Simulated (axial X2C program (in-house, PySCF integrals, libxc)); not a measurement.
**TeMn⁻: relativistic diatomic calculation**

- system: TeMn⁻, single determinant with M_S = 3 and |Λ| = 0.
- method: PBE0, spin-free X2C-1e, Te dyall-acv3z, Mn dyall-acv3z (cores contracted) (axial X2C program (in-house, PySCF integrals, libxc))

**Input file**
```
{"zs": [52, 25], "q": -1, "bas": ["dyall-acv3z", "dyall-acv3z"], "levels": ["PBE0", "HF", "BHandHLYP"], "cc": true, "r0": 2.33, "thr": -1.0, "nmax": 90, "npts": 10, "nst": 2, "ntry": 6}
```

The line is the task of a batch: nuclear charges, charge, bases, the levels to run, a first guess of the distance and further settings. This report covers PBE0 without spin-orbit coupling. The log is that of the reference distance 2.53 Å, started from orbitals converged before.

Launched within a batch (the task file carries these settings):
```bash
python <driver script> task.json out
```

**The program's output**
```
spin-free X2C-1e  PBE0
basis functions 264  fitting functions 1371  grid points 5802
iter        total energy     max residual
   1      -7951.956332620     5.51e-05
   2      -7951.956332766     4.34e-05
   3      -7951.956332807     2.26e-05
   4      -7951.956332819     1.52e-05
   5      -7951.956332823     6.43e-06
converged
one-electron -11477.39979095  Coulomb 3483.50169277  exact exchange -56.60130661  xc functional -173.36616686  nuclear repulsion 271.90923881
```

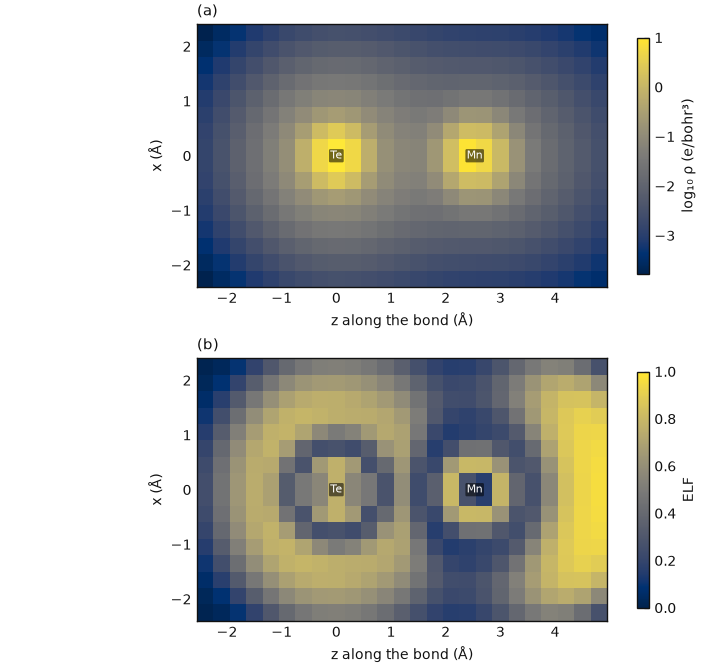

(a) electron density on a logarithmic scale; (b) electron localisation function, in a plane that holds the axis, at 2.53 Å, on points 0.3 Å apart (one half computed, the other mirrored); the structure near the nuclei is finer than these points.

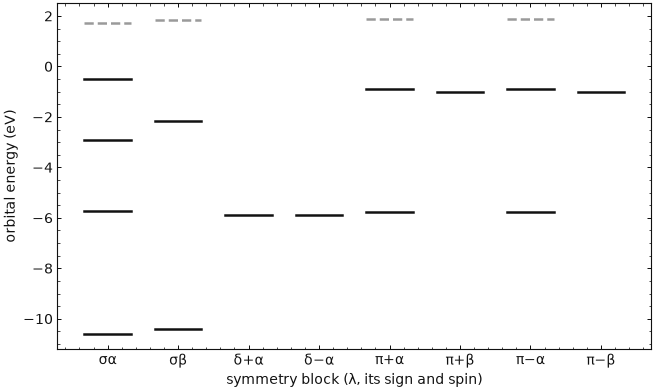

Orbital energies near the frontier at 2.53 Å, filled (solid) and empty (dashed); a label such as π−α means λ = −1 and α spin. The highest filled orbital (σα; 41 % Mn p, 31 % Te p) lies at −0.49 eV, the lowest empty one (σα; 82 % Mn p, 16 % Mn s) at 1.74 eV.

**Outcome**

- outcome: not converged in a step after the SCF shown
- largest ⟨S²⟩ along the curve: 12.02
- hardware: 1 thread of AMD EPYC (Zen 3), 24 GiB of memory available, shared host
- wall time: 8.7 s
- peak memory: 0.95 GiB

**Diagnosis**

The SCF whose log is shown converged, but a later step did not. The run therefore gave no full result.
